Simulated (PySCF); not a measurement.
## Atomic calculation for Pm²⁺

- system: Pm²⁺, configuration 1s2 2s2 2p6 3s2 3p6 3d10 4s2 4p6 4d10 4f4 5s2 5p6 6s1, multiplicity 6.
- method: unrestricted r2SCAN, x2c-TZVPPall, spin-free X2C-1e, Gaussian nucleus (PySCF)

Input:
```python
from pyscf import gto, scf, dft, mp, cc
import basis_set_exchange as bse
mol = gto.M(atom="Pm 0 0 0", charge=2, spin=5, symmetry="D2h",
            basis=gto.basis.parse(bse.get_basis("x2c-TZVPPall", elements=["Pm"], fmt="nwchem")),
            nucmod="G")
mf = dft.UKS(mol, xc="R2SCAN").sfx2c1e()
mf.irrep_nelec = {'Ag': (10, 9), 'B1g': (2, 2), 'B2g': (2, 2), 'B3g': (2, 2), 'Au': (1, 0), 'B1u': (6, 4), 'B2u': (5, 4), 'B3u': (4, 4)}
mf.kernel()
```

The script is an equivalent of what the driver set up; the driver started from orbitals of its own, so the log can be shorter than this script's would be, and it computed the properties (radii, ⟨L²⟩, response) afterwards. It held the occupations shell by shell, which the script's counts by irreducible representation don't always enforce.

Hardware: 1 CPU thread, shared host.

The program's output (extracts):
```
damping factor = 0
level_shift factor = 0
DIIS = <class 'pyscf.scf.diis.CDIIS'>
diis_start_cycle = 1
diis_space = 10
diis_damp = 0
SCF conv_tol = 1e-09
SCF conv_tol_grad = None
number electrons alpha = 32  beta = 27
XC functionals = R2SCAN
    J. W. Furness, A. D. Kaplan, J. Ning, J. P. Perdew, and J. Sun.,  J. Phys. Chem. Lett. 11, 8208-8215 (2020)
    J. W. Furness, A. D. Kaplan, J. Ning, J. P. Perdew, and J. Sun.,  J. Phys. Chem. Lett. 11, 9248-9248 (2020)
    J. W. Furness, A. D. Kaplan, J. Ning, J. P. Perdew, and J. Sun.,  J. Phys. Chem. Lett. 11, 8208-8215 (2020)
    J. W. Furness, A. D. Kaplan, J. Ning, J. P. Perdew, and J. Sun.,  J. Phys. Chem. Lett. 11, 9248-9248 (2020)
cycle= 1 E= -10019.1459818048  delta_E= -0.0169  |g|= 0.0905  |ddm|= 0.442
cycle= 2 E= -10019.1458583345  delta_E= 0.000123  |g|= 0.0936  |ddm|= 0.131
cycle= 3 E= -10019.1467894179  delta_E= -0.000931  |g|= 0.00275  |ddm|= 0.067
cycle= 4 E= -10019.1467906557  delta_E= -1.24e-06  |g|= 0.000202  |ddm|= 0.00463
cycle= 5 E= -10019.1467906752  delta_E= -1.95e-08  |g|= 9.96e-05  |ddm|= 0.00253
cycle= 6 E= -10019.1467906576  delta_E= 1.75e-08  |g|= 3.06e-05  |ddm|= 0.00131
cycle= 7 E= -10019.1467906568  delta_E= 8.02e-10  |g|= 3.1e-06  |ddm|= 0.00027
converged SCF energy = -10019.1467906568  <S^2> = 8.7522071  2S+1 = 6.0007356
```

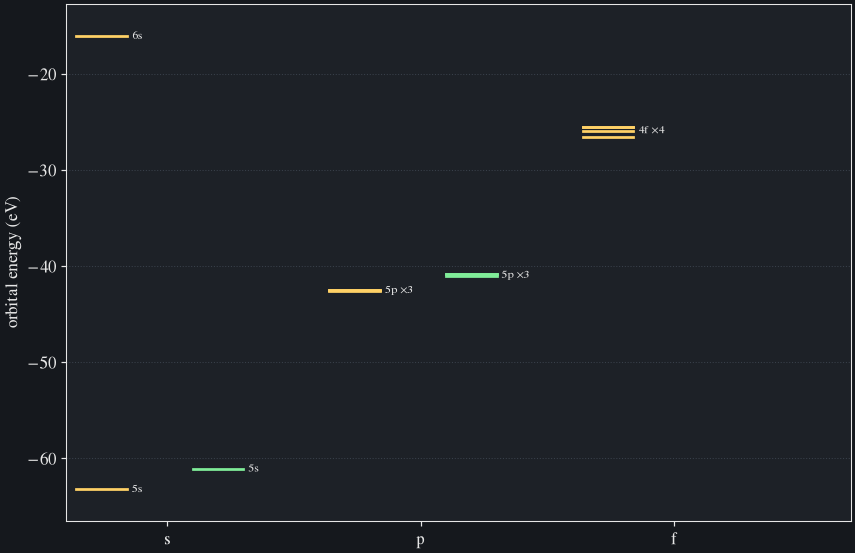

*Orbital energies of the mean field, from the top down to −63.2 eV, by angular momentum, α spin at the left of each column and β at the right; ×n counts the orbitals under one label. Empty levels that the record names by l alone aren't drawn.*

The highest filled orbital is 6s α at −16.1 eV, the lowest empty one f α at −23.3 eV.

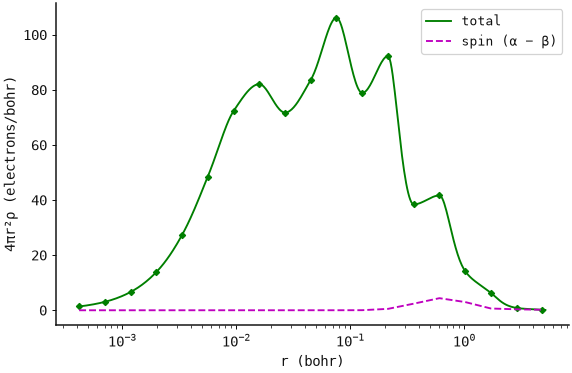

*Spherically averaged radial density 4πr²ρ of the mean field and its spin part; markers are the stored points, which are sparse, and the line is a monotone interpolation between them.*

The largest stored value is 106 electrons/bohr at r = 0.076 bohr. Root-mean-square radii of the shells: 4p 0.668, 4d 0.739, 4f 1.05, 5s 1.50, 5p 1.73, 6s 3.84 bohr.

Key numbers:

- outcome: converged
- total energy: −10019.1468 hartree
- ⟨S²⟩: 8.752
- ⟨L²⟩: 34.01
- SCF iterations: 7
- CPU time: 14 s (integrals apart)

Remarks:

The driver held the occupations shell by shell, and empty f and d levels lie below the filled 6s. The script shown fixes the counts by irreducible representation only, so by itself it can fall to another configuration. Radii and densities are those of the two-component orbitals, without the picture-change correction, so the innermost s shells come out slightly too small (about 1 % for 1s near Z = 40, more for heavier atoms). This is not the ground configuration of the species. ⟨L²⟩ departs from that of the intended term, so the determinant mixes terms.
